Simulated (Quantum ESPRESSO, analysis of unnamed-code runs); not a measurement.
# BN (F-43m):H_i (10-fold void) (0), modes by finite differences (Quantum ESPRESSO), part 2 of 2

Aim: the highest vibrational modes at H_i (10-fold void) in BN (F-43m), charge 0, from forces under small displacements. Model: a cell of 128 host atoms with 1 H put in.

Quantum ESPRESSO 7.5; Quantum ESPRESSO plane-wave DFT, PBE, GBRV 1.5 PBE potentials; relaxation and finite-displacement force constants of a defect supercell.

So far: Starting point; Relaxation.

## Step 3: Displaced atoms

Level of this step: Quantum ESPRESSO plane-wave DFT, PBE, GBRV 1.5 PBE potentials; single point of a defect supercell with one atom displaced (Quantum ESPRESSO).

Forces at +u and −u give one row of force constants by a central difference; the threshold is tighter, since small differences of forces are read.

5 atoms, the light atom and those nearest to it (B31, B55, B61, B63 and H129) are moved by ±0.015 Å along x, y and z, one at a time: 30 runs. The first:

pw.in

```
&CONTROL
  calculation = 'scf'
  prefix = 'pwscf'
  outdir = './tmp'
  pseudo_dir = './pseudo'
  tprnfor = .true.
  disk_io = 'low'
/
&SYSTEM
  ibrav = 0
  nat = 129
  ntyp = 3
  ecutwfc = 45
  ecutrho = 360
  nbnd = 265
  occupations = 'smearing'
  smearing = 'fd'
  degauss = 0.00073499
  nspin = 2
  starting_magnetization(1) = 0.1667
  starting_magnetization(2) = 0.1
  starting_magnetization(3) = 0.5
  tot_magnetization = 1
  nosym = .true.
/
&ELECTRONS
  conv_thr = 3d-09
  electron_maxstep = 100
  mixing_beta = 0.3
  startingpot = 'file'
  startingwfc = 'file'
/
ATOMIC_SPECIES
B     10.8100 b_pbe_v1.4.uspp.F.UPF
N     14.0070 n_pbe_v1.2.uspp.F.UPF
H      1.0080 h_pbe_v1.4.uspp.F.UPF
CELL_PARAMETERS angstrom
   0.0000000000    7.2487577821    7.2487577821
   7.2487577821    0.0000000000    7.2487577821
   7.2487577821    7.2487577821    0.0000000000
ATOMIC_POSITIONS crystal
B      0.0000060064   -0.0000815221   -0.0001439039
N      0.0625171176    0.0623776872    0.0622998439
[... 28 atom lines left out ...]
B     -0.0023556368    0.7513867273    0.7512613732
N      0.0601589753    0.8147461210    0.8146497199
[... 22 atom lines left out ...]
B      0.2504417945    0.4985949689    0.7502026725
[... 5 atom lines left out ...]
B      0.2504544897    0.7503199243    0.4985007919
[... 1 atom line left out ...]
B      0.2504644417    0.7503459319    0.7502363460
[... 65 atom lines left out ...]
H      0.1875934005    0.6875790585    0.6874048740
K_POINTS gamma
```

Run with:

```
OMP_NUM_THREADS=1 mpirun -n 4 pw.x -in pw.in > pw.out
```

Log:

```text
[shortened: banners, details of potentials and solvers, and blank lines are left out]
[banner, memory and clock lines left out]
     gamma-point specific algorithms are used
     one sub-group per band group will be used
     bravais-lattice index     =            0
     lattice parameter (alat)  =      19.3721  a.u.
     unit-cell volume          =    5140.6420 (a.u.)^3
     number of atoms/cell      =          129
     number of atomic types    =            3
     number of electrons       =       513.00 (up: 257.00, down: 256.00)
     number of Kohn-Sham states=          265
     kinetic-energy cutoff     =      45.0000  Ry
     charge density cutoff     =     360.0000  Ry
     scf convergence threshold =      3.0E-09
     mixing beta               =       0.3000
     number of iterations used =            8  plain     mixing
     Exchange-correlation=  SLA  PW   PBX  PBC
                           (   1   4   3   4   0   0   0)
     crystal axes: (cart. coord. in units of alat)
[...]
total energy              =   -1709.90548685 Ry
     estimated scf accuracy    <       0.00212218 Ry
     total magnetization       =     1.00 Bohr mag/cell
[...]
iteration #  9     ecut=    45.00 Ry     beta= 0.30
[...]
k = 0.0000 0.0000 0.0000 ( 13115 PWs)   bands (ev):
    -9.0866  -7.7629  -7.6079  -7.6015  -7.6001  -7.5858  -7.5855  -7.5845
[...]
k = 0.0000 0.0000 0.0000 ( 13115 PWs)   bands (ev):
    -9.0676  -7.6694  -7.5965  -7.5905  -7.5887  -7.5825  -7.5821  -7.5815
[...]
the spin up/dw Fermi energies are    14.5513   12.8557 ev
!    total energy              =   -1709.90570312 Ry
     estimated scf accuracy    <          3.2E-10 Ry
[...]
total magnetization       =     1.00 Bohr mag/cell
     absolute magnetization    =     1.08 Bohr mag/cell
     convergence has been achieved in   9 iterations
     Forces acting on atoms (cartesian axes, Ry/au):
     atom    1 type  1   force =     0.00019742   -0.00004297    0.00004050
[...]
Total force =     0.018748     Total SCF correction =     0.000027
```

Force on H129 when it is itself moved (eV/Å):

| move | Fx | Fy | Fz |
| --- | --- | --- | --- |
| −x | 0.0673 | -0.0050 | -0.0075 |
| +x | -0.0840 | -0.0054 | -0.0078 |
| −y | -0.0082 | 0.0704 | -0.0074 |
| +y | -0.0086 | -0.0809 | -0.0079 |
| −z | -0.0082 | -0.0050 | 0.0680 |
| +z | -0.0085 | -0.0055 | -0.0833 |

## Step 4: The modes

The force constants among the moved atoms are symmetrised, corrected on the diagonal by the sum over all atoms, weighted by the masses and diagonalised.

Frequencies (cm⁻¹): 778, 778, 778, 792, 792, 793, 841, 841, 842, 894, 894, 979, 1189, 1190, 1194.

The highest, neighbours within 1.3 cm⁻¹ together:

| mode (cm⁻¹) | modes | mostly on | share |
| --- | --- | --- | --- |
| 1194 | 1 | H129 | 0.92 |
| 1190 | 2 | H129 | 0.92 |
| 979 | 1 | 4 B atoms | 1.00 |
| 894 | 2 | 4 B atoms | 1.00 |
| 842 | 3 | 4 B atoms | 0.94 |
| 792 | 3 | 4 B atoms | 1.00 |

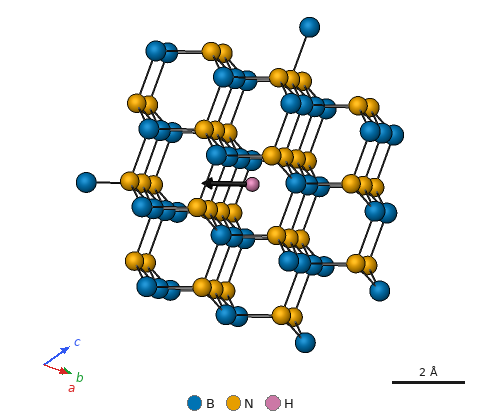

Displacements in the mode at 1194 cm⁻¹; arrows are exaggerated.

With one mass changed (modes that lie mostly on that atom and can be followed):

| atom | new mass (u) | mode (cm⁻¹) | with the new mass (cm⁻¹) | old over new |
| --- | --- | --- | --- | --- |
| H129 | 2.014 | 1194 | 926 | 1.290 |
| H129 | 2.014 | 1190 | 925 | 1.287 |
| H129 | 2.014 | 1189 | 925 | 1.286 |

## Step 5: Outcome

```json
{"atoms displaced": "5", "highest modes": "1194, 1190 (2 modes), 979, 894 (2 modes) cm⁻¹", "highest mode lies on": "H129, share 0.92"}
```

What this shows: The highest mode lies at 1194 cm⁻¹, with a share of 0.92 on H129. In the relaxed cell the nearest neighbours of H129 are B63 at 1.58 Å, B61 at 1.58 Å and B31 at 1.58 Å. Whether the electrons beyond those of H⁺ bind to the hydrogen or fill the cell's lowest conduction state wasn't tested here. A mass of 2.01 u on H129 moves the 1194 cm⁻¹ mode to 926 cm⁻¹, a ratio of 1.290 against 1.414 for the atom alone on a fixed wall. The host's spectrum isn't part of this session; modes inside it are discrete here only because the other atoms are held. Limits: harmonic modes at zero temperature, one cell at the zone centre, and PBE's own bond lengths, which move frequencies by a few per cent; hydrogen in a bridge or a short hydrogen bond is strongly anharmonic, and modes on the outer displaced atoms depend on the cut.

[Logs are printed without paths, hosts, clocks, repeated set-up lines and the standing remarks that a program may print on its own settings, such as how far it seeks lower states.]

[Hosts, paths, dates, database ids (printed as entryN), source tags and the programs' standing remarks are cut or masked in the printed files.]
